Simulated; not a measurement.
CH$_{7}$ClOSi: geometry relaxation (part 3 of 5)

Continued. System: CH$_{7}$ClOSi. Method: RKS PBE0-D4/def2-TZVP. The geometry is a transition state displaced along its imaginary mode. The reaction was set up to form Si1–Cl7 and O2–H6 and to break Si1–O2 and H6–Cl7 (atoms counted from 1 in the order of the input); sticks are drawn by distance alone.

Geometry of the input (Å):
```
Si -0.3105  0.3043  -0.4600
O  1.1893  0.6074  0.3585
H  -0.1725  -0.3817  -1.7798
H  -1.2860  1.3960  -0.2677
C  -0.8599  -1.0800  0.6968
H  1.6369  1.2791  -0.3041
Cl 1.0353  2.1321  -1.7503
H  1.7298  -0.1180  0.7341
H  -0.9159  -0.7628  1.7413
H  -0.1922  -1.9475  0.6302
H  -1.8541  -1.4286  0.4010
```

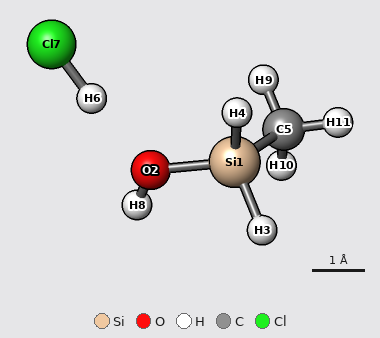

Figure 1. The geometry at step 41 of the log (ball-and-stick view, seen at a tilt; atoms are numbered from 1 in the order of the input).

## Trajectory as extended XYZ, continued
```
11
Properties=species:S:1:pos:R:3:forces:R:3 step=25 energy=-23591.27264 accepted=F
Si   -0.4293   -0.2441   -0.5384   -0.0214  -0.0172   0.0142
O     1.1298    0.3272   -0.3827    0.0446  -0.0295  -0.0045
H    -0.4946   -1.1773   -1.6990    0.0026   0.0231   0.0288
H    -1.2307    0.9718   -0.8129    0.0029  -0.0211   0.0033
C    -1.0068   -1.1088    1.0047    0.0145   0.0214  -0.0099
H     1.6196    2.0773   -0.5168    0.0545   0.1653  -0.0218
Cl    1.9673    3.3333   -0.6296   -0.0562  -0.1937   0.0227
H     1.8505   -0.3064   -0.3967   -0.0451   0.0481   0.0042
H    -0.9574   -0.4425    1.8703    0.0009  -0.0228  -0.0350
H    -0.4039   -1.9960    1.2173   -0.0057   0.0191  -0.0032
H    -2.0444   -1.4344    0.8839    0.0085   0.0073   0.0013
11
Properties=species:S:1:pos:R:3:forces:R:3 step=27 energy=-23591.27348
Si   -0.4310   -0.2430   -0.5392   -0.0125  -0.0099   0.0107
O     1.1272    0.3310   -0.3838    0.0146  -0.0109  -0.0041
H    -0.4949   -1.1749   -1.6998    0.0018   0.0119   0.0180
H    -1.2359    0.9703   -0.8129    0.0029  -0.0108   0.0014
C    -1.0051   -1.1082    1.0036    0.0081   0.0127  -0.0083
H     1.6202    2.0718   -0.5198    0.0303   0.0899  -0.0112
Cl    1.9692    3.3252   -0.6265   -0.0303  -0.1037   0.0124
H     1.8485   -0.3009   -0.3899   -0.0180   0.0197   0.0024
H    -0.9560   -0.4417    1.8685    0.0008  -0.0140  -0.0223
H    -0.4001   -1.9938    1.2159   -0.0033   0.0107  -0.0011
H    -2.0421   -1.4356    0.8839    0.0056   0.0042   0.0021
11
Properties=species:S:1:pos:R:3:forces:R:3 step=28 energy=-23591.27372
Si   -0.4317   -0.2420   -0.5389   -0.0103  -0.0084   0.0122
O     1.1259    0.3335   -0.3831    0.0056  -0.0115  -0.0052
H    -0.4943   -1.1734   -1.6997    0.0011   0.0093   0.0137
H    -1.2378    0.9704   -0.8123    0.0020  -0.0087   0.0006
C    -1.0048   -1.1086    1.0032    0.0079   0.0113  -0.0092
H     1.6217    2.0699   -0.5245    0.0105   0.0290  -0.0015
Cl    1.9702    3.3214   -0.6258   -0.0099  -0.0340   0.0040
H     1.8472   -0.2981   -0.3859   -0.0095   0.0115   0.0022
H    -0.9560   -0.4425    1.8683    0.0007  -0.0107  -0.0174
H    -0.3989   -1.9936    1.2150   -0.0026   0.0087  -0.0009
H    -2.0415   -1.4368    0.8838    0.0045   0.0034   0.0014
11
Properties=species:S:1:pos:R:3:forces:R:3 step=29 energy=-23591.27388
Si   -0.4360   -0.2449   -0.5430   -0.0025   0.0024  -0.0143
O     1.1199    0.3367   -0.3963    0.0109  -0.0061   0.0062
H    -0.4978   -1.1813   -1.6986   -0.0038  -0.0016   0.0021
H    -1.2464    0.9630   -0.8207   -0.0027  -0.0009   0.0007
C    -1.0019   -1.1063    1.0028    0.0033  -0.0008   0.0053
H     1.6242    2.0698   -0.5218   -0.0010   0.0031  -0.0001
Cl    1.9795    3.3194   -0.6100   -0.0003  -0.0034   0.0019
H     1.8423   -0.2932   -0.3813   -0.0048   0.0049   0.0004
H    -0.9517   -0.4374    1.8649    0.0001   0.0008  -0.0016
H    -0.3936   -1.9890    1.2161   -0.0009   0.0012  -0.0004
H    -2.0384   -1.4367    0.8881    0.0018   0.0004  -0.0001
11
Properties=species:S:1:pos:R:3:forces:R:3 step=31 energy=-23591.27358 accepted=F
Si   -0.4503   -0.2864   -0.6043    0.0042  -0.0057   0.0129
O     1.1066    0.3103   -0.5351   -0.0023  -0.0149  -0.0027
H    -0.5399   -1.2946   -1.6986    0.0085   0.0184   0.0329
H    -1.2740    0.8989   -0.9388    0.0057  -0.0126   0.0095
C    -0.9709   -1.0488    1.0112   -0.0025   0.0232   0.0017
H     1.6012    2.0534   -0.4466    0.0597   0.2090   0.0162
Cl    1.9593    3.3104   -0.3535   -0.0683  -0.2334  -0.0156
H     1.8317   -0.3144   -0.4740   -0.0201   0.0171  -0.0017
H    -0.9000   -0.3241    1.8277   -0.0051  -0.0344  -0.0465
H    -0.3543   -1.9153    1.2657   -0.0031   0.0184  -0.0092
H    -2.0092   -1.3894    0.9463    0.0233   0.0149   0.0025
11
Properties=species:S:1:pos:R:3:forces:R:3 step=32 energy=-23591.27443
Si   -0.4443   -0.2703   -0.5805    0.0000   0.0047  -0.0007
O     1.1123    0.3199   -0.4805   -0.0015  -0.0044  -0.0008
H    -0.5236   -1.2498   -1.6992    0.0025  -0.0003   0.0116
H    -1.2624    0.9242   -0.8930    0.0004  -0.0022   0.0047
C    -0.9830   -1.0710    1.0081   -0.0018   0.0044  -0.0006
H     1.6095    2.0597   -0.4745    0.0146   0.0502   0.0000
Cl    1.9658    3.3138   -0.4541   -0.0170  -0.0560   0.0013
H     1.8362   -0.3070   -0.4388   -0.0030   0.0024  -0.0002
H    -0.9201   -0.3679    1.8423   -0.0002  -0.0073  -0.0143
H    -0.3698   -1.9439    1.2466   -0.0001   0.0048  -0.0023
H    -2.0206   -1.4075    0.9237    0.0062   0.0035   0.0013
11
Properties=species:S:1:pos:R:3:forces:R:3 step=33 energy=-23591.27439 accepted=F
Si   -0.4513   -0.2841   -0.6046    0.0116  -0.0168   0.0149
O     1.1054    0.3118   -0.5359    0.0078  -0.0175  -0.0015
H    -0.5397   -1.2951   -1.6952    0.0017   0.0210   0.0110
H    -1.2761    0.9011   -0.9347    0.0050  -0.0086  -0.0034
C    -0.9699   -1.0486    1.0089   -0.0043   0.0159   0.0088
H     1.6002    2.0521   -0.4476    0.0389   0.1298   0.0092
Cl    1.9603    3.3054   -0.3565   -0.0442  -0.1452  -0.0084
H     1.8296   -0.3133   -0.4661   -0.0252   0.0217  -0.0040
H    -0.8987   -0.3251    1.8254   -0.0047  -0.0191  -0.0223
H    -0.3518   -1.9143    1.2615   -0.0013   0.0098  -0.0062
H    -2.0077   -1.3897    0.9448    0.0147   0.0090   0.0020
11
Properties=species:S:1:pos:R:3:forces:R:3 step=35 energy=-23591.27491
Si   -0.4477   -0.2822   -0.6017    0.0049  -0.0001   0.0024
O     1.1106    0.3083   -0.5306   -0.0083  -0.0094  -0.0016
H    -0.5382   -1.2874   -1.6965    0.0023   0.0024   0.0080
H    -1.2683    0.9054   -0.9323    0.0011  -0.0010   0.0025
C    -0.9705   -1.0475    1.0095    0.0008   0.0068  -0.0037
H     1.5999    2.0476   -0.4476    0.0013   0.0089   0.0006
Cl    1.9430    3.3010   -0.3611   -0.0035  -0.0110   0.0012
H     1.8330   -0.3189   -0.4706   -0.0019   0.0032  -0.0009
H    -0.8994   -0.3255    1.8265   -0.0007  -0.0066  -0.0084
H    -0.3538   -1.9143    1.2611   -0.0007   0.0038  -0.0007
H    -2.0085   -1.3865    0.9435    0.0047   0.0032   0.0006
11
Properties=species:S:1:pos:R:3:forces:R:3 step=36 energy=-23591.27521
Si   -0.4493   -0.2911   -0.6171    0.0076  -0.0020   0.0081
O     1.1104    0.2983   -0.5678   -0.0069  -0.0071  -0.0010
H    -0.5481   -1.3149   -1.6936   -0.0008   0.0044   0.0039
H    -1.2705    0.8926   -0.9600    0.0000  -0.0023  -0.0017
C    -0.9610   -1.0292    1.0102    0.0029   0.0069  -0.0046
H     1.5899    2.0378   -0.4281    0.0100   0.0347   0.0054
Cl    1.9231    3.2905   -0.2911   -0.0120  -0.0411  -0.0032
H     1.8313   -0.3294   -0.4961   -0.0019   0.0064  -0.0015
H    -0.8836   -0.2937    1.8145   -0.0008  -0.0048  -0.0056
H    -0.3426   -1.8918    1.2716   -0.0009   0.0024  -0.0001
H    -1.9995   -1.3688    0.9576    0.0029   0.0025   0.0003
11
Properties=species:S:1:pos:R:3:forces:R:3 step=37 energy=-23591.27544
Si   -0.4513   -0.3042   -0.6401    0.0047  -0.0131   0.0138
O     1.1100    0.2846   -0.6233   -0.0114  -0.0159   0.0015
H    -0.5641   -1.3551   -1.6903    0.0053   0.0179   0.0182
H    -1.2749    0.8717   -1.0044    0.0033  -0.0070   0.0024
C    -0.9462   -1.0012    1.0119    0.0070   0.0214  -0.0060
H     1.5769    2.0208   -0.3951    0.0227   0.0966   0.0167
Cl    1.8906    3.2712   -0.1865   -0.0280  -0.1112  -0.0162
H     1.8299   -0.3430   -0.5365   -0.0089   0.0139  -0.0027
H    -0.8597   -0.2450    1.7968   -0.0040  -0.0230  -0.0240
H    -0.3255   -1.8576    1.2886   -0.0032   0.0107  -0.0034
H    -1.9855   -1.3419    0.9791    0.0124   0.0096  -0.0003
11
Properties=species:S:1:pos:R:3:forces:R:3 step=39 energy=-23591.27633
Si   -0.4532   -0.3154   -0.6615    0.0144  -0.0070   0.0151
O     1.1079    0.2750   -0.6764   -0.0171  -0.0214   0.0040
H    -0.5736   -1.3918   -1.6837    0.0013   0.0104   0.0092
H    -1.2824    0.8498   -1.0455    0.0013  -0.0031  -0.0013
C    -0.9296   -0.9708    1.0120    0.0037   0.0145  -0.0113
H     1.5572    1.9960   -0.3593    0.0034   0.0131  -0.0009
Cl    1.8559    3.2343   -0.0849   -0.0048  -0.0160   0.0012
H     1.8282   -0.3503   -0.5787   -0.0059   0.0109  -0.0037
H    -0.8340   -0.1956    1.7764   -0.0024  -0.0118  -0.0118
H    -0.3066   -1.8206    1.3031   -0.0020   0.0054  -0.0019
H    -1.9696   -1.3105    0.9988    0.0082   0.0050   0.0014
11
Properties=species:S:1:pos:R:3:forces:R:3 step=40 energy=-23591.27682
Si   -0.4555   -0.3348   -0.6951    0.0134   0.0012   0.0095
O     1.1046    0.2573   -0.7617   -0.0278  -0.0083   0.0100
H    -0.5908   -1.4509   -1.6722    0.0056   0.0112   0.0176
H    -1.2930    0.8126   -1.1144    0.0028  -0.0071   0.0064
C    -0.9028   -0.9206    1.0125    0.0017   0.0224  -0.0098
H     1.5290    1.9580   -0.3111    0.0300   0.1459   0.0504
Cl    1.7948    3.1750    0.0904   -0.0365  -0.1648  -0.0518
H     1.8260   -0.3645   -0.6505    0.0011   0.0050  -0.0037
H    -0.7924   -0.1143    1.7427   -0.0033  -0.0237  -0.0241
H    -0.2762   -1.7593    1.3275   -0.0015   0.0094  -0.0042
H    -1.9435   -1.2583    1.0319    0.0145   0.0087  -0.0002
11
Properties=species:S:1:pos:R:3:forces:R:3 step=41 energy=-23591.27751
Si   -0.4558   -0.3357   -0.6996    0.0198  -0.0026   0.0178
O     1.1036    0.2572   -0.7725   -0.0227  -0.0144   0.0061
H    -0.5896   -1.4585   -1.6685   -0.0007   0.0102   0.0065
H    -1.2958    0.8088   -1.1211    0.0008  -0.0056  -0.0030
C    -0.8983   -0.9124    1.0116    0.0006   0.0147  -0.0114
H     1.5215    1.9478   -0.3032    0.0156   0.0704   0.0255
Cl    1.7845    3.1575    0.1129   -0.0180  -0.0769  -0.0238
H     1.8258   -0.3636   -0.6608   -0.0017   0.0061  -0.0047
H    -0.7862   -0.1023    1.7366   -0.0020  -0.0118  -0.0121
H    -0.2706   -1.7490    1.3294   -0.0010   0.0052  -0.0026
H    -1.9389   -1.2497    1.0353    0.0094   0.0047   0.0015
11
Properties=species:S:1:pos:R:3:forces:R:3 step=43 energy=-23591.27923
Si   -0.4579   -0.3583   -0.7465    0.0167  -0.0086   0.0112
O     1.0957    0.2397   -0.8931   -0.0220   0.0011   0.0174
H    -0.6029   -1.5391   -1.6430    0.0026   0.0158   0.0137
H    -1.3175    0.7516   -1.2188    0.0024  -0.0089   0.0025
C    -0.8534   -0.8279    1.0084   -0.0008   0.0204  -0.0058
H     1.4688    1.8668   -0.2138    0.0273   0.1475   0.0681
Cl    1.6742    3.0209    0.3715   -0.0306  -0.1605  -0.0730
H     1.8232   -0.3756   -0.7851   -0.0027  -0.0017  -0.0068
H    -0.7221    0.0275    1.6769   -0.0052  -0.0248  -0.0214
H    -0.2155   -1.6425    1.3614   -0.0024   0.0109  -0.0066
H    -1.8925   -1.1630    1.0822    0.0147   0.0089   0.0007
11
Properties=species:S:1:pos:R:3:forces:R:3 step=44 energy=-23591.28019
Si   -0.4578   -0.3642   -0.7590    0.0094  -0.0016  -0.0012
O     1.0924    0.2377   -0.9277   -0.0186  -0.0030   0.0194
H    -0.6042   -1.5599   -1.6351    0.0070   0.0077   0.0200
H    -1.3257    0.7317   -1.2482    0.0011  -0.0034   0.0083
C    -0.8391   -0.8002    1.0075    0.0005   0.0156  -0.0094
H     1.4529    1.8383   -0.1882    0.0198   0.1246   0.0646
Cl    1.6362    2.9659    0.4522   -0.0228  -0.1327  -0.0675
H     1.8226   -0.3757   -0.8267   -0.0041  -0.0036  -0.0076
H    -0.7036    0.0686    1.6575   -0.0042  -0.0227  -0.0206
H    -0.1966   -1.6065    1.3713   -0.0026   0.0105  -0.0057
H    -1.8769   -1.1353    1.0965    0.0145   0.0086  -0.0005
11
Properties=species:S:1:pos:R:3:forces:R:3 step=45 energy=-23591.28139
Si   -0.4591   -0.3717   -0.7788    0.0198  -0.0133   0.0122
O     1.0859    0.2357   -0.9778   -0.0119   0.0006   0.0190
H    -0.6009   -1.5956   -1.6160    0.0019   0.0162   0.0086
H    -1.3406    0.7038   -1.2888    0.0022  -0.0106   0.0023
C    -0.8174   -0.7578    1.0034   -0.0015   0.0185  -0.0050
H     1.4267    1.7945   -0.1429    0.0212   0.1201   0.0692
Cl    1.5820    2.8808    0.5723   -0.0206  -0.1284  -0.0753
H     1.8194   -0.3768   -0.8947   -0.0139   0.0006  -0.0084
H    -0.6765    0.1310    1.6246   -0.0062  -0.0232  -0.0152
H    -0.1666   -1.5501    1.3830   -0.0035   0.0114  -0.0080
H    -1.8527   -1.0937    1.1159    0.0123   0.0080   0.0007
11
Properties=species:S:1:pos:R:3:forces:R:3 step=47 energy=-23591.28242
Si   -0.4595   -0.3779   -0.7908    0.0062  -0.0072   0.0053
O     1.0781    0.2406   -1.0126   -0.0025  -0.0013   0.0107
H    -0.5909   -1.6215   -1.5994    0.0034   0.0087   0.0053
H    -1.3575    0.6741   -1.3211    0.0021  -0.0074   0.0025
C    -0.8037   -0.7239    1.0016    0.0031   0.0111  -0.0028
H     1.4165    1.7628   -0.1155    0.0097   0.0921   0.0733
Cl    1.5456    2.8021    0.6702   -0.0098  -0.0943  -0.0719
H     1.8148   -0.3710   -0.9567   -0.0117  -0.0002  -0.0074
H    -0.6667    0.1812    1.5991   -0.0035  -0.0146  -0.0084
H    -0.1420   -1.4997    1.3956   -0.0035   0.0085  -0.0052
H    -1.8346   -1.0666    1.1298    0.0065   0.0046  -0.0013
11
Properties=species:S:1:pos:R:3:forces:R:3 step=48 energy=-23591.28321
Si   -0.4620   -0.3857   -0.7985   -0.0003   0.0061  -0.0070
O     1.0655    0.2524   -1.0328    0.0392  -0.0371   0.0082
H    -0.5688   -1.6467   -1.5825   -0.0018   0.0000  -0.0001
H    -1.3807    0.6387   -1.3476    0.0011  -0.0088  -0.0002
C    -0.7991   -0.6989    0.9999    0.0085  -0.0071   0.0047
H     1.4085    1.7400   -0.0777    0.0144   0.0207   0.0147
Cl    1.5546    2.7489    0.7381   -0.0055  -0.0184  -0.0143
H     1.8056   -0.3589   -1.0215   -0.0448   0.0387  -0.0046
H    -0.6776    0.2206    1.5777   -0.0015  -0.0029  -0.0006
H    -0.1223   -1.4536    1.4090   -0.0086   0.0088  -0.0034
H    -1.8235   -1.0567    1.1361   -0.0007   0.0000   0.0025
11
Properties=species:S:1:pos:R:3:forces:R:3 step=49 energy=-23591.28339
Si   -0.4654   -0.3911   -0.8031   -0.0042   0.0061  -0.0139
O     1.0540    0.2639   -1.0446    0.0802  -0.0654   0.0089
H    -0.5522   -1.6652   -1.5690    0.0014   0.0055  -0.0002
H    -1.4016    0.6095   -1.3680    0.0063  -0.0129   0.0072
C    -0.7987   -0.6838    0.9992    0.0100  -0.0034   0.0130
H     1.4271    1.7243   -0.0493   -0.0145  -0.0066  -0.0164
Cl    1.5600    2.7194    0.7825    0.0092   0.0112   0.0140
H     1.7960   -0.3456   -1.0711   -0.0740   0.0580  -0.0042
H    -0.6901    0.2456    1.5638   -0.0030  -0.0072  -0.0013
H    -0.1108   -1.4226    1.4193   -0.0131   0.0133  -0.0091
H    -1.8181   -1.0542    1.1404    0.0017   0.0014   0.0021
11
Properties=species:S:1:pos:R:3:forces:R:3 step=51 energy=-23591.28372
Si   -0.4662   -0.3954   -0.8033   -0.0009   0.0064  -0.0051
O     1.0494    0.2693   -1.0428    0.0094  -0.0237   0.0053
H    -0.5409   -1.6725   -1.5657    0.0024   0.0067   0.0041
H    -1.4101    0.5946   -1.3734    0.0037  -0.0067   0.0026
C    -0.8026   -0.6819    0.9997    0.0053  -0.0012   0.0038
H     1.4249    1.7311   -0.0467    0.0026  -0.0010   0.0027
Cl    1.5868    2.7131    0.7964   -0.0009  -0.0029  -0.0043
H     1.7916   -0.3365   -1.0897   -0.0168   0.0206  -0.0012
H    -0.7008    0.2504    1.5609   -0.0019  -0.0069  -0.0039
H    -0.1117   -1.4146    1.4245   -0.0051   0.0061  -0.0038
H    -1.8202   -1.0575    1.1403    0.0024   0.0026  -0.0002
11
Properties=species:S:1:pos:R:3:forces:R:3 step=52 energy=-23591.28384
Si   -0.4678   -0.3982   -0.8038    0.0025   0.0036   0.0012
O     1.0435    0.2764   -1.0423   -0.0091  -0.0078   0.0059
H    -0.5286   -1.6793   -1.5605    0.0007   0.0042   0.0026
H    -1.4201    0.5797   -1.3800    0.0008  -0.0024   0.0002
C    -0.8056   -0.6785    0.9999    0.0010   0.0014  -0.0023
H     1.4303    1.7274   -0.0370    0.0018  -0.0019  -0.0001
Cl    1.6044    2.7057    0.8079   -0.0011  -0.0015  -0.0017
H     1.7864   -0.3257   -1.1107    0.0032   0.0048  -0.0022
H    -0.7106    0.2568    1.5570   -0.0010  -0.0030  -0.0024
H    -0.1108   -1.4046    1.4292    0.0000   0.0009  -0.0008
H    -1.8211   -1.0595    1.1405    0.0012   0.0017  -0.0004
11
Properties=species:S:1:pos:R:3:forces:R:3 step=53 energy=-23591.28392
Si   -0.4697   -0.4030   -0.8047   -0.0008   0.0056   0.0014
O     1.0344    0.2875   -1.0431    0.0273  -0.0340  -0.0011
H    -0.5095   -1.6907   -1.5514    0.0001   0.0030   0.0029
H    -1.4357    0.5554   -1.3916    0.0010  -0.0018  -0.0005
C    -0.8091   -0.6707    1.0003    0.0011   0.0002  -0.0024
H     1.4386    1.7184   -0.0213   -0.0006  -0.0002   0.0007
Cl    1.6265    2.6874    0.8316   -0.0005  -0.0017  -0.0012
H     1.7787   -0.3087   -1.1482   -0.0287   0.0297   0.0027
H    -0.7257    0.2705    1.5494    0.0002  -0.0023  -0.0026
H    -0.1073   -1.3851    1.4375   -0.0007   0.0009   0.0003
H    -1.8210   -1.0609    1.1416    0.0016   0.0004  -0.0002
11
Properties=species:S:1:pos:R:3:forces:R:3 step=55 energy=-23591.28400
Si   -0.4712   -0.4074   -0.8056   -0.0003   0.0028  -0.0016
O     1.0262    0.2978   -1.0434    0.0154  -0.0248  -0.0032
H    -0.4899   -1.7022   -1.5409   -0.0005   0.0027   0.0017
H    -1.4505    0.5303   -1.4045    0.0026  -0.0026   0.0013
C    -0.8120   -0.6615    1.0006    0.0003   0.0014   0.0003
H     1.4449    1.7065   -0.0040    0.0005   0.0020   0.0017
Cl    1.6464    2.6655    0.8574   -0.0007  -0.0015  -0.0004
H     1.7695   -0.2900   -1.1898   -0.0175   0.0199   0.0026
H    -0.7405    0.2859    1.5407    0.0002  -0.0026  -0.0016
H    -0.1028   -1.3632    1.4464   -0.0019   0.0022  -0.0013
H    -1.8199   -1.0615    1.1433    0.0018   0.0003   0.0004
11
Properties=species:S:1:pos:R:3:forces:R:3 step=56 energy=-23591.28393 accepted=F
Si   -0.4736   -0.4159   -0.8085   -0.0004   0.0034  -0.0119
O     1.0124    0.3132   -1.0477    0.1124  -0.0995  -0.0298
H    -0.4593   -1.7229   -1.5230   -0.0011   0.0112   0.0061
H    -1.4745    0.4873   -1.4270    0.0107  -0.0112   0.0065
C    -0.8150   -0.6436    1.0008    0.0056   0.0023   0.0107
H     1.4560    1.6850    0.0270    0.0017   0.0189   0.0161
Cl    1.6718    2.6247    0.9075   -0.0033  -0.0194  -0.0163
H     1.7541   -0.2596   -1.2616   -0.1197   0.0944   0.0324
H    -0.7620    0.3148    1.5240   -0.0013  -0.0133  -0.0067
H    -0.0935   -1.3237    1.4608   -0.0108   0.0105  -0.0077
H    -1.8161   -1.0590    1.1479    0.0061   0.0029   0.0007
```

Run time: the PBE0-D4/def2-TZVP run behind this (11 atoms in its input) took 4.2 min of wall time on 4 threads of Arm Neoverse V1. The command was `dft run in.yaml --threads 4 --pin off --events-out ev --progress --plain --max-ram 9574MiB`. The host was shared with other jobs. The program was a development build.
